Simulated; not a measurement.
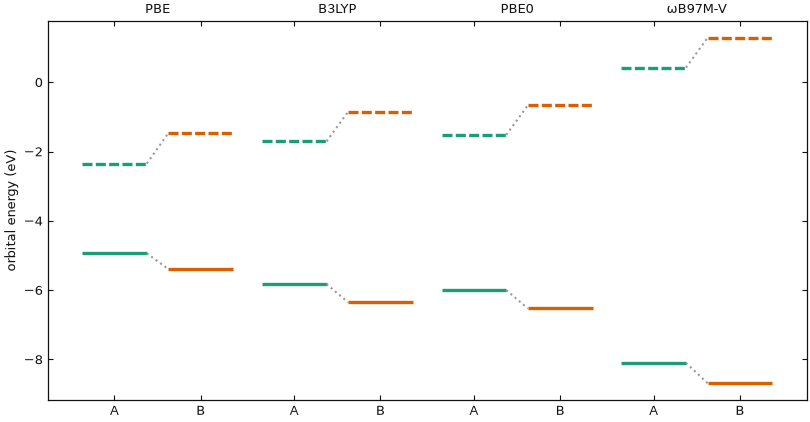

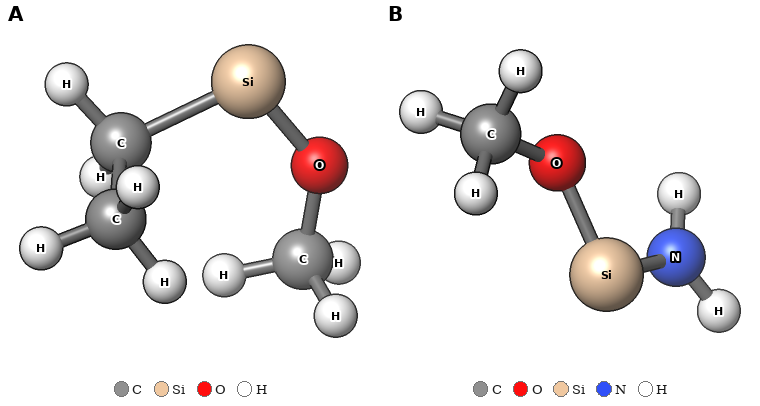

One change: A, C₃H₈OSi (SMILES CC[Si]OC), becomes B, CH₅NOSi (SMILES CO[Si]N). C₂H₅ on Si is replaced by NH₂. HOMO (solid) and LUMO (dashed) computed in def2-TZVPP at PBE0-D4/def2-TZVP geometries, both minima by their frequencies, gas phase. Empty levels above zero depend strongly on the basis.

### What does the change do to HOMO and LUMO?

PBE: the HOMO falls by 0.46 eV, the LUMO rises by 0.88 eV, and the separation goes from 2.59 to 3.93 eV. B3LYP: the HOMO falls by 0.52 eV, the LUMO rises by 0.85 eV, and the separation goes from 4.12 to 5.50 eV. PBE0: the HOMO falls by 0.53 eV, the LUMO rises by 0.86 eV, and the separation goes from 4.48 to 5.86 eV. ωB97M-V: the HOMO falls by 0.59 eV, the LUMO rises by 0.86 eV, and the separation goes from 8.52 to 9.97 eV.

### Do the functionals agree on the effect?

They agree on the direction for both levels; the HOMO shift lies between −0.59 and −0.46 eV and the LUMO shift between 0.85 and 0.88 eV, while the separations themselves differ by up to 6.0 eV between functionals.

Caveats: one conformer of each flexible molecule.
